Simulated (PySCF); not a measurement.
**ClF (chlorine fluoride): density, localisation and related maps**

```xyz
2

F     0.8199    0.0571   -0.0811
Cl   -0.8144   -0.0546    0.0528
```

Geometry: PBE0-D3(BJ)/def2-SVP.

Level of theory: PySCF 2.14.0, density-fitted response routines, DFT single point, gas phase, functional M06-2X.

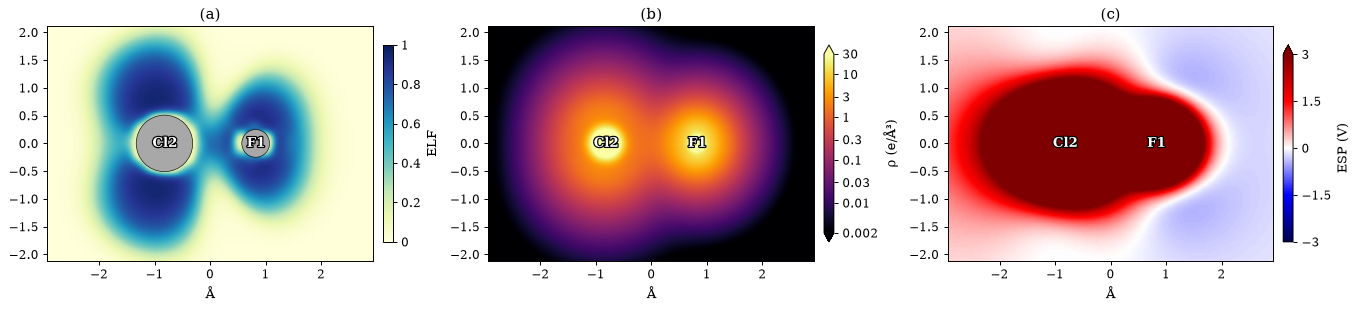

Figure 1. (a) electron localisation function; (b) total electron density; (c) electrostatic potential on a plane that holds the molecular axis. Grey discs cover the atomic cores in the ELF map.

**What does the map show?**

Atoms in the plane: F and Cl.
Cl–F (1.64 Å): the density is about 1.4 e/Å³ at the midpoint; the ELF peaks at about 0.80 between the atoms (a covalent bond).
The ELF also peaks beside Cl2 and F1, away from the bonds: lone-pair regions.
Outside the dense part of the molecule the potential is most negative (−0.4 V) near F1.

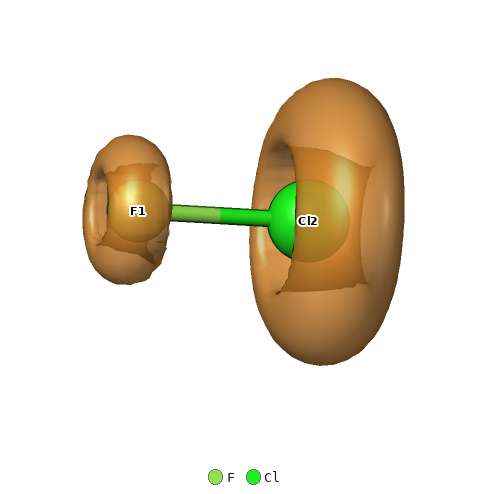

Figure 2. Isosurface of the ELF at 0.85 (orange), seen from one side. Core shells and regions of very low density are left out.

**What do the ELF domains correspond to?**

The surface consists of one region wrapped around Cl (its lone pairs, merged into a ring or cap) and one region wrapped around F (its lone pairs, merged into a ring or cap).

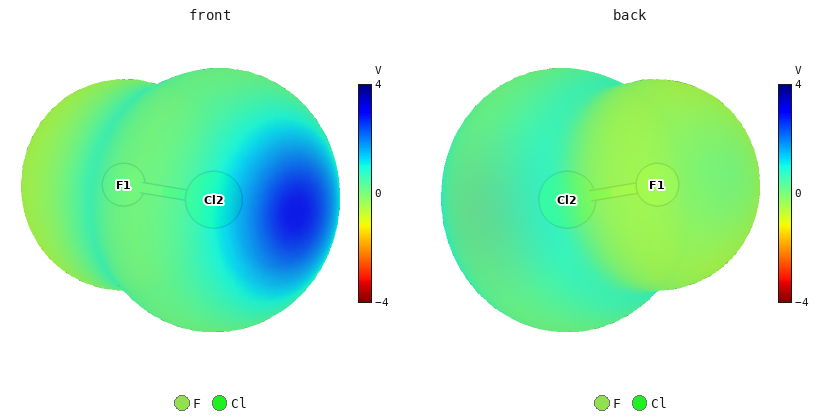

Figure 3. The molecular electrostatic potential painted on the density surface at 0.004 e/bohr³, seen at a tilt and from behind; red is negative and blue positive.

**Where is the surface potential most negative and most positive?**

The most negative region (about −0.4 V) lies over F1, the most positive (about +3.0 V) over Cl2. Cl2 shows a σ-hole: about +3.0 V at the tip opposite its bond, against about +0.1 V on its flanks.

The PySCF run behind this (2 atoms in its input) took 0.93 s on one thread of Intel Xeon 6975P-C, with a peak memory of 0.35 GiB. The host was shared, so the time is rough.
